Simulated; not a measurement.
# blue phosphorene on NbC(111): work function and capacitance, part 2 of 5

Aim: how a film of blue phosphorene changes the work function of NbC(111), and how thick it looks to a field.

Plane-wave DFT, PBE-D3(BJ), built-in PAW.

So far, work function, upper face (eV): step 2 (the bare metal) 4.32.

## 3. Film on the metal, relaxed, 9 atoms, units 1

System of this step: 1 unit of blue phosphorene on NbC(111). The cell holds 9 atoms: 4 Nb, 3 C and 2 P. Cell: a = 3.280 Å, b = 3.280 Å, c = 29.856 Å, α = 90.0°, β = 90.0°, γ = 120.0°. Regions: metal, 7 atoms (4 Nb and 3 C); film, 2 atoms (2 P). Vacuum lies along c.

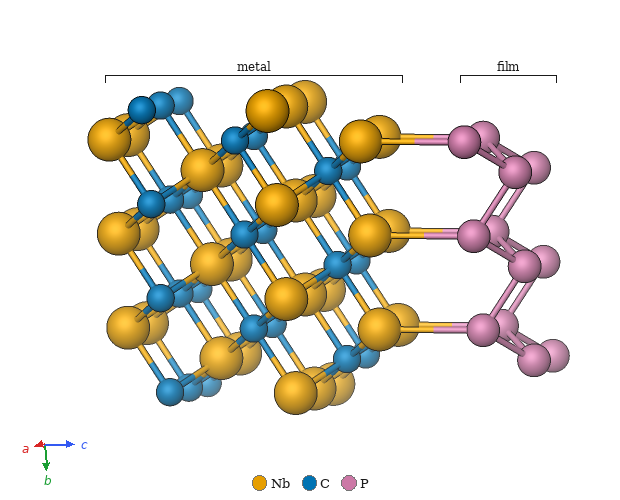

The cell of this step (niobium orange, carbon blue, phosphorus pink). 2×3×1 cells are drawn. Some periodic images of atoms are drawn too.

The structure is relaxed first, because levels and dipoles at a surface follow the positions of the outer atoms.

input.yaml

```yaml
crystal:
  lattice:
    - [3.28, 0.0, 0.0]
    - [-1.64, 2.8405633244, 0.0]
    - [0.0, 0.0, 29.8562825144]
  atoms:
    - { symbol: Nb, position: [0.66666667, 0.33333333, 0.3014440929] }
    - { symbol: C, position: [0.0, 0.0, 0.3434022219] }
    - { symbol: Nb, position: [0.33333333, 0.66666667, 0.3853603508] }
    - { symbol: C, position: [0.66666667, 0.33333333, 0.4273184798] }
    - { symbol: Nb, position: [0.0, 0.0, 0.4692766088] }
    - { symbol: C, position: [0.33333333, 0.66666667, 0.5112347378] }
    - { symbol: Nb, position: [0.66666667, 0.33333333, 0.5531928667] }
    - { symbol: P, position: [0.66666667, 0.33333333, 0.6570236099] }
    - { symbol: P, position: [0.33333333, 0.66666667, 0.6985559071] }
kpoints:
  mp_grid: { grid: [12, 12, 1] }
hamiltonian:
  xc: pbe
  dispersion: d3bj
scf:
  occupations: { method: fermi_dirac, width: 0.1 }
  convergence: { dr2_threshold: 1.0e-09 }
efield:
  axis: 3
  dipole_correction: true
  ramp_position: 0.97
  ramp_width: 0.06
relax:
  f_tol: 0.01
  max_steps: 90
  constraints: [{ sites: [0, 1, 2] }]
output:
  write_potential: true
  write_density: true
  volumetric_format: npy
```

On the command line:

```bash
$ dft run input.yaml --threads 4 --pin off --max-ram 8192MiB --backend cpu --events-out ev --progress --plain --runs-dir out
```

Numbers of over 12 decimals in the logs are rounded to 6 here.

The program printed:

```text
[...]
Crystal: 9 atoms, lattice volume = 278.172 Å³
Basis set: ecut = 420 eV, 5547 PW (Γ), exchange–correlation on 48×48×400 points (8 copies of the dense FFT grid, shifted against one another)
Bands: 46, of which v1, the nominal top of the filled ones, is band 37 counted from 1 (36 counted from 0)
Symmetry: 6 space group operations
[...]
k-points: 19 of 144 (time reversal used)
[...]
SCF iter   1: F=—  HF=-20478.333337 eV  |F-HF|=—  |Δ(HF+E_count)|=         —  Δρ=5.16e-3  dr2=6.57e-1  ethr=1.77e-3  p=-0.002 e·Å  D=-1.12e-3 V/Å  ΔV_dip=0.03 eV  dr2_dipole=2.32e-3  V_vac-E_F(+/−)=4.72/4.68 eV  ⟨swp⟩=8.0  Hψ=4199  notcnv=0
[...]
SCF iter  14: F=-20478.284989 eV  HF=-20478.284989 eV  |F-HF|=9.71e-10  |Δ(HF+E_count)|=   4.49e-9  Δρ=2.23e-7  dr2=1.44e-10  ethr=1.35e-12  p=0.002 e·Å  D=1.29e-3 V/Å  ΔV_dip=-0.04 eV  dr2_dipole=5.00e-12  V_vac-E_F(+/−)=4.39/4.43 eV  ⟨swp⟩=9.4  Hψ=5475  notcnv=0
SCF 1 converged in 14 iterations: F = -20478.284989 eV  dr2 = 1.44e-10
[...]
relax step   1: F+E_penalty+E_count = -20478.28498887 eV  Δ(F+E_penalty+E_count) = +0.000e0 eV  max|allowed force component| = 1.492e0 eV/Å  Δτ_max = 0.0000 Å  (14 SCF iters, accepted)
[...]
SCF iter  12: F=-20478.759217 eV  HF=-20478.759217 eV  |F-HF|=3.46e-10  |Δ(HF+E_count)|=   2.24e-9  Δρ=2.19e-7  dr2=7.28e-10  ethr=1.35e-12  p=-0.003 e·Å  D=-2.00e-3 V/Å  ΔV_dip=0.06 eV  dr2_dipole=1.34e-10  V_vac-E_F(+/−)=4.48/4.42 eV  ⟨swp⟩=9.3  Hψ=5385  notcnv=0
SCF 2 converged in 12 iterations: F = -20478.759217 eV  dr2 = 7.28e-10
relax step   2: F+E_penalty+E_count = -20478.75921709 eV  Δ(F+E_penalty+E_count) = -4.742e-1 eV  max|allowed force component| = 8.813e-1 eV/Å  Δτ_max = 0.1948 Å  (12 SCF iters, accepted)
[...]
SCF iter  11: F=-20479.011327 eV  HF=-20479.011327 eV  |F-HF|=3.42e-10  |Δ(HF+E_count)|=   2.23e-9  Δρ=2.32e-7  dr2=6.55e-10  ethr=1.35e-12  p=-0.015 e·Å  D=-9.77e-3 V/Å  ΔV_dip=0.29 eV  dr2_dipole=1.08e-10  V_vac-E_F(+/−)=4.71/4.42 eV  ⟨swp⟩=9.1  Hψ=5442  notcnv=0
SCF 3 converged in 11 iterations: F = -20479.011327 eV  dr2 = 6.55e-10
relax step   3: F+E_penalty+E_count = -20479.01132697 eV  Δ(F+E_penalty+E_count) = -2.521e-1 eV  max|allowed force component| = 5.138e-1 eV/Å  Δτ_max = 0.1961 Å  (11 SCF iters, accepted)
[...]
relax step   4: F+E_penalty+E_count = -20479.12384780 eV  Δ(F+E_penalty+E_count) = -1.125e-1 eV  max|allowed force component| = 2.175e-1 eV/Å  Δτ_max = 0.1971 Å  (12 SCF iters, accepted)
[...]
relax step   5: F+E_penalty+E_count = -20479.14883817 eV  Δ(F+E_penalty+E_count) = -2.499e-2 eV  max|allowed force component| = 4.648e-2 eV/Å  Δτ_max = 0.1092 Å  (11 SCF iters, accepted)
[...]
relax step   6: F+E_penalty+E_count = -20479.14903570 eV  Δ(F+E_penalty+E_count) = -1.975e-4 eV  max|allowed force component| = 6.403e-2 eV/Å  Δτ_max = 0.0273 Å  (10 SCF iters, accepted)
SCF iter   1: F=—  HF=-20479.149659 eV  |F-HF|=—  |Δ(HF+E_count)|=         —  Δρ=4.12e-4  dr2=1.15e-3  ethr=8.06e-6  p=-0.018 e·Å  D=-1.14e-2 V/Å  ΔV_dip=0.34 eV  dr2_dipole=3.56e-4  V_vac-E_F(+/−)=4.78/4.44 eV  ⟨swp⟩=3.0  Hψ=1868  notcnv=0
[...]
SCF iter   9: F=-20479.149294 eV  HF=-20479.149294 eV  |F-HF|=2.80e-10  |Δ(HF+E_count)|=  1.13e-10  Δρ=1.46e-7  dr2=2.44e-10  ethr=1.35e-12  p=-0.017 e·Å  D=-1.12e-2 V/Å  ΔV_dip=0.34 eV  dr2_dipole=4.84e-11  V_vac-E_F(+/−)=4.78/4.44 eV  ⟨swp⟩=6.0  Hψ=5303  notcnv=0
SCF 7 converged in 9 iterations: F = -20479.149294 eV  dr2 = 2.44e-10
relax step   7: F+E_penalty+E_count = -20479.14929404 eV  Δ(F+E_penalty+E_count) = -2.583e-4 eV  max|allowed force component| = 1.564e-3 eV/Å  Δτ_max = 0.0101 Å  (9 SCF iters, accepted)
NSCF: frozen V_eff on 19 k-points
[...]
SCF converged after 9 iterations
Free energy (F): -20479.149294 eV
[...]
Internal energy: -20479.031816 eV  (E = F + TS)
E sigma→0 (E₀):  -20479.090555 eV
Entropy (-TS):   -0.117478 eV (-13.053 meV/atom)
Fermi energy:    4.213447 eV
Dipole field:    D = -0.011215 V/Å  (p = -0.017241 e·Å, saw-weighted, corrected)
Work function:   Φ+ = 4.7758 eV   Φ− = 4.4409 eV
[...]
--- Forces (eV/Å), atoms counted from 1 ---
  atom   1  Nb     0.00000000    -0.00000000     1.98580716
  atom   2  C      0.00000000     0.00000000    -1.42545460
  atom   3  Nb     0.00000000     0.00000000    -0.56037288
  atom   4  C      0.00000000    -0.00000000    -0.00111479
  atom   5  Nb     0.00000000    -0.00000000    -0.00067692
  atom   6  C      0.00000000    -0.00000000     0.00103662
  atom   7  Nb    -0.00000000     0.00000000     0.00052888
  atom   8  P      0.00000000     0.00000000     0.00156411
  atom   9  P      0.00000000    -0.00000000    -0.00130711
  max |Σ_I F_I| component: 1.05e-5 eV/Å
--- Band table (eV; the first three rows and the last of 19) ---
  k-point 0: bands = [... 33 lower, 3.2058, 3.2058, 3.5992, 3.8636, 4.2466, 4.2466, 4.9385, 4.9385, ... 5 higher]
  k-point 1: bands = [... 33 lower, 3.0402, 3.3933, 3.5343, 3.9692, 4.1639, 4.2829, 4.6607, 5.0535, ... 5 higher]
  k-point 2: bands = [... 33 lower, 2.5172, 3.4526, 3.7397, 3.8547, 4.0517, 4.5101, 4.6754, 5.1952, ... 5 higher]
  k-point 18: bands = [... 33 lower, 2.8899, 3.5468, 3.8386, 3.8659, 4.7665, 4.9721, 5.4671, 5.6978, ... 5 higher]
--- Relaxed structure (7 steps of the walk, 7 accepted, 0 SCFs on fresh bases) ---
  F+E_penalty+E_count = -20479.14929404 eV   max|allowed force component| = 1.564e-3 eV/Å
  atoms:
    - { symbol: Nb, position: [0.666667, 0.333333, 0.3014440929] }
    - { symbol: C, position: [-3.540834784316654e-17, 1.233581142493413e-17, 0.3434022219] }
    - { symbol: Nb, position: [0.333333, 0.666667, 0.3853603508] }
    - { symbol: C, position: [0.666667, 0.333333, 0.427875] }
    - { symbol: Nb, position: [-3.5408347843166056e-17, 1.23358114249351e-17, 0.470677] }
    - { symbol: C, position: [0.333333, 0.666667, 0.513931] }
    - { symbol: Nb, position: [0.666667, 0.333333, 0.550169] }
    - { symbol: P, position: [0.666667, 0.333333, 0.634070] }
    - { symbol: P, position: [0.333333, 0.666667, 0.675676] }
```

Wall time 2.4 min (4 threads of Intel Xeon at 2.50GHz (Skylake/Cascade Lake), shared host); peak memory 0.72 GiB; 5.5 min of CPU time.

The steps of the relaxation:

| step | energy less that of the first step (eV) | largest force component (eV/Å) |
| --- | --- | --- |
| 1 | 0.0000 | 1.4919 |
| 2 | -0.4742 | 0.8813 |
| 3 | -0.7263 | 0.5138 |
| 4 | -0.8389 | 0.2175 |
| 5 | -0.8638 | 0.0465 |
| 6 | -0.8640 | 0.0640 |
| 7 | -0.8643 | 0.0016 |

Forces are held to the 6 operations that the run works with; a distortion that breaks them can't arise in this run.

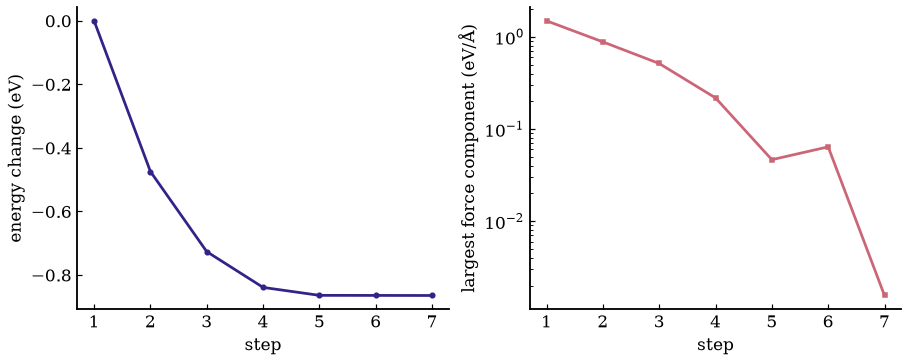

Energy and largest force along the relaxation.

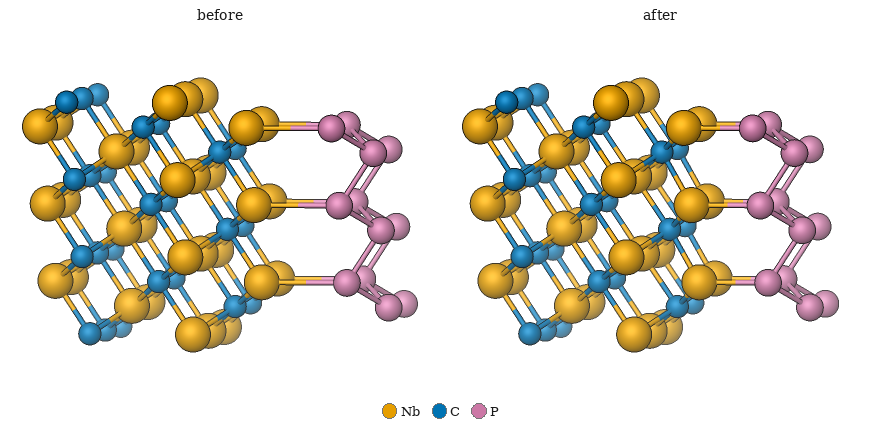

The structure before and after the relaxation, drawn at the same scale.

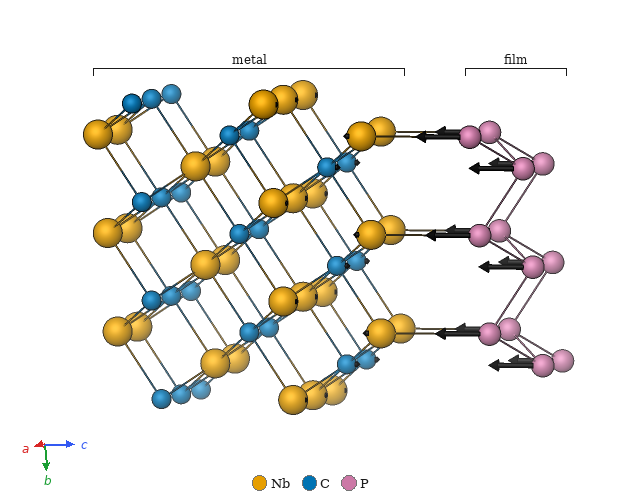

Displacements in the relaxation, exaggerated; the longest in the cell stands for 0.69 Å. 2×3×1 cells are drawn. Some periodic images of atoms are drawn too.

The atoms that moved most (Å):

| atom | dx | dy | dz | length |
| --- | --- | --- | --- | --- |
| P8 | 0.000 | 0.000 | -0.685 | 0.685 |
| P9 | 0.000 | 0.000 | -0.683 | 0.683 |
| Nb7 | 0.000 | 0.000 | -0.090 | 0.090 |
| C6 | 0.000 | 0.000 | 0.081 | 0.081 |
| Nb5 | 0.000 | 0.000 | 0.042 | 0.042 |
| C4 | 0.000 | 0.000 | 0.017 | 0.017 |

Numbers from this step:

```
energy at zero smearing        : -20479.0906 eV
work function, upper face      : 4.776 eV
work function, lower face      : 4.441 eV
dipole along the normal        : -0.01724 e·Å
step between the vacuum levels : 0.3348 eV
```

Running mean over 2.505 and then 4.44 Å of the planar mean; the ramp of the sawtooth is left out. The electron's electrostatic potential energy less the Fermi level by z:

| z (Å) | electron's electrostatic potential energy less the Fermi level (eV) |
| --- | --- |
| 5.0 | 4.15 |
| 7.5 | -2.01 |
| 10.0 | -10.2 |
| 12.5 | -11.7 |
| 15.0 | -11.4 |
| 17.5 | -8.82 |
| 20.0 | -4.95 |
| 22.5 | 2.15 |
| 25.0 | 4.76 |

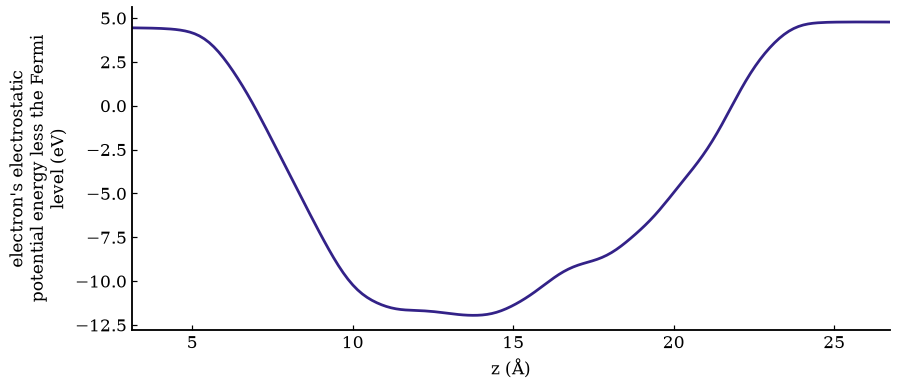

Electron's electrostatic potential energy less the Fermi level, plotted against z.

The relaxation took 7 steps and lowered the energy by 0.86 eV; the largest force on the free atoms ends at 0.0016 eV/Å.

The work function is now 4.78 eV, +0.46 eV from the bare metal.

## 4. Atoms held, 9 atoms, units 1, field 0.1 V/Å

A sawtooth potential applies the field, turning back in the middle of the vacuum. With the dipole correction the typed value is the field outside the slab. The induced dipole is small, so the SCF threshold is tight.

input.yaml

```yaml
crystal:
  lattice:
    - [3.28, 0.0, 0.0]
    - [-1.64, 2.8405633244, 0.0]
    - [0.0, 0.0, 29.8562825144]
  atoms:
    - { symbol: Nb, position: [0.6666666667, 0.3333333333, 0.3014440929] }
    - { symbol: C, position: [0.0, 0.0, 0.3434022219] }
    - { symbol: Nb, position: [0.3333333333, 0.6666666667, 0.3853603508] }
    - { symbol: C, position: [0.6666666667, 0.3333333333, 0.4278748105] }
    - { symbol: Nb, position: [0.0, 0.0, 0.4706770976] }
    - { symbol: C, position: [0.3333333333, 0.6666666667, 0.5139311253] }
    - { symbol: Nb, position: [0.6666666667, 0.3333333333, 0.5501689966] }
    - { symbol: P, position: [0.6666666667, 0.3333333333, 0.6340700564] }
    - { symbol: P, position: [0.3333333333, 0.6666666667, 0.675675842] }
kpoints:
  mp_grid: { grid: [12, 12, 1] }
hamiltonian:
  xc: pbe
  dispersion: d3bj
scf:
  occupations: { method: fermi_dirac, width: 0.1 }
  convergence: { dr2_threshold: 1.0e-10 }
efield:
  axis: 3
  dipole_correction: true
  ramp_position: 0.9359
  ramp_width: 0.0862
  amplitude: 0.1
output:
  write_potential: true
  write_density: true
  volumetric_format: npy
```

The program printed:

```text
[...]
Crystal: 9 atoms, lattice volume = 278.172 Å³
Basis set: ecut = 420 eV, 5547 PW (Γ)
Bands: 46, of which v1, the nominal top of the filled ones, is band 37 counted from 1 (36 counted from 0)
Symmetry: 6 space group operations
[...]
k-points: 19 of 144 (time reversal used)
[...]
SCF iter   1: F=—  HF=-20492.441745 eV  |F-HF|=—  |Δ(HF+E_count)|=         —  Δρ=1.06e-1  dr2=9.22e1  ethr=3.10e-3  p=0.072 e·Å  D=4.72e-2 V/Å  ΔV_dip=-1.41 eV  dr2_dipole=5.31e0  V_vac-E_F(+/−)=6.53/5.28 eV  ⟨swp⟩=9.7  Hψ=4741  notcnv=0
[...]
SCF iter  16: F=-20479.151272 eV  HF=-20479.151272 eV  |F-HF|=7.64e-11  |Δ(HF+E_count)|=  1.60e-10  Δρ=4.40e-8  dr2=8.89e-12  ethr=1.00e-12  p=0.057 e·Å  D=3.73e-2 V/Å  ΔV_dip=-1.11 eV  dr2_dipole=2.06e-12  V_vac-E_F(+/−)=5.38/3.83 eV  ⟨swp⟩=10.2  Hψ=2751  notcnv=0
SCF 1 converged in 16 iterations: F = -20479.151272 eV  dr2 = 8.89e-12
[...]
SCF converged after 16 iterations
Free energy (F): -20479.151272 eV
[...]
Internal energy: -20479.033530 eV  (E = F + TS)
E sigma→0 (E₀):  -20479.092401 eV
Entropy (-TS):   -0.117742 eV (-13.082 meV/atom)
Fermi energy:    4.205287 eV
Dipole field:    D = 0.037274 V/Å  (p = 0.057300 e·Å, saw-weighted, corrected)
Work function:   not extracted (applied field tilts the vacuum); planar V_es + V_field profile in the machine report
[...]
--- Band table (eV; the first three rows and the last of 19) ---
  k-point 0: bands = [... 33 lower, 3.1986, 3.1986, 3.5871, 3.8398, 4.2396, 4.2396, 4.9312, 4.9312, ... 5 higher]
  k-point 1: bands = [... 33 lower, 3.0329, 3.3861, 3.5205, 3.9523, 4.1552, 4.2759, 4.6514, 5.0464, ... 5 higher]
  k-point 2: bands = [... 33 lower, 2.5101, 3.4405, 3.7319, 3.8477, 4.0435, 4.5031, 4.6587, 5.1882, ... 5 higher]
  k-point 18: bands = [... 33 lower, 2.8872, 3.5388, 3.8362, 3.8577, 4.7669, 4.9655, 5.4594, 5.6896, ... 5 higher]
```

Run time: 34 s. Hardware: 4 threads; peak memory 0.73 GiB; 84 s of CPU time.

The column dr2 measures how far the density is from self-consistency, as an energy; F and HF (Harris–Foulkes) agree once it is small.

This step gave:

* energy at zero smearing: -20479.0924 eV
* dipole along the normal: 0.05730 e·Å

The dipole is 0.0573 e·Å.

## 5. Atoms held, 9 atoms, units 1, field -0.1 V/Å

input.yaml, as its differences from that of step 4:

```diff
@@ -28,3 +28,3 @@
   ramp_width: 0.0862
-  amplitude: 0.1
+  amplitude: -0.1
 output:
```

The program printed:

```text
[...]
Crystal: 9 atoms, lattice volume = 278.172 Å³
Basis set: ecut = 420 eV, 5547 PW (Γ)
Bands: 46, of which v1, the nominal top of the filled ones, is band 37 counted from 1 (36 counted from 0)
Symmetry: 6 space group operations
[...]
k-points: 19 of 144 (time reversal used)
[...]
SCF iter   1: F=—  HF=-20492.480386 eV  |F-HF|=—  |Δ(HF+E_count)|=         —  Δρ=1.06e-1  dr2=9.31e1  ethr=3.10e-3  p=-0.072 e·Å  D=-4.71e-2 V/Å  ΔV_dip=1.41 eV  dr2_dipole=5.45e0  V_vac-E_F(+/−)=5.28/6.54 eV  ⟨swp⟩=9.7  Hψ=4761  notcnv=0
[...]
SCF iter  16: F=-20479.154719 eV  HF=-20479.154719 eV  |F-HF|=5.82e-11  |Δ(HF+E_count)|=  9.46e-11  Δρ=4.95e-8  dr2=1.47e-11  ethr=1.00e-12  p=-0.092 e·Å  D=-5.97e-2 V/Å  ΔV_dip=1.78 eV  dr2_dipole=2.38e-15  V_vac-E_F(+/−)=4.11/5.00 eV  ⟨swp⟩=2.6  Hψ=1636  notcnv=0
SCF 1 converged in 16 iterations: F = -20479.154719 eV  dr2 = 1.47e-11
[...]
SCF converged after 16 iterations
Free energy (F): -20479.154719 eV
[...]
Internal energy: -20479.037469 eV  (E = F + TS)
E sigma→0 (E₀):  -20479.096094 eV
Entropy (-TS):   -0.117250 eV (-13.028 meV/atom)
Fermi energy:    4.234664 eV
Dipole field:    D = -0.059660 V/Å  (p = -0.091714 e·Å, saw-weighted, corrected)
Work function:   not extracted (applied field tilts the vacuum); planar V_es + V_field profile in the machine report
[...]
--- Band table (eV; the first three rows and the last of 19) ---
  k-point 0: bands = [... 33 lower, 3.2260, 3.2260, 3.6237, 3.9008, 4.2666, 4.2666, 4.9588, 4.9588, ... 5 higher]
  k-point 1: bands = [... 33 lower, 3.0606, 3.4134, 3.5609, 3.9991, 4.1858, 4.3029, 4.6832, 5.0736, ... 5 higher]
  k-point 2: bands = [... 33 lower, 2.5374, 3.4775, 3.7605, 3.8747, 4.0730, 4.5302, 4.7052, 5.2153, ... 5 higher]
  k-point 18: bands = [... 33 lower, 2.9055, 3.5678, 3.8541, 3.8871, 4.7791, 4.9917, 5.4879, 5.7190, ... 5 higher]
```

Wall time 33 s (4 threads); peak memory 0.73 GiB; 83 s of CPU time.

Numbers from this step:

| Item | Value |
| --- | --- |
| energy at zero smearing | -20479.0961 eV |
| dipole along the normal | -0.09171 e·Å |

The dipole is -0.0917 e·Å.

[end of part 2 of 5]

[Logs are printed without paths, hosts, clocks, repeated set-up lines and the standing remarks that a program may print on its own settings, such as how far it seeks lower states.]

[Hosts, paths, dates, database ids (printed as entryN), source tags and the programs' standing remarks are cut or masked in the printed files.]

[Maps of the electrostatic potential energy from the program leave out the sawtooth potential of an applied field or a dipole correction, so their vacuum need not be flat; planar profiles and work functions include it.]
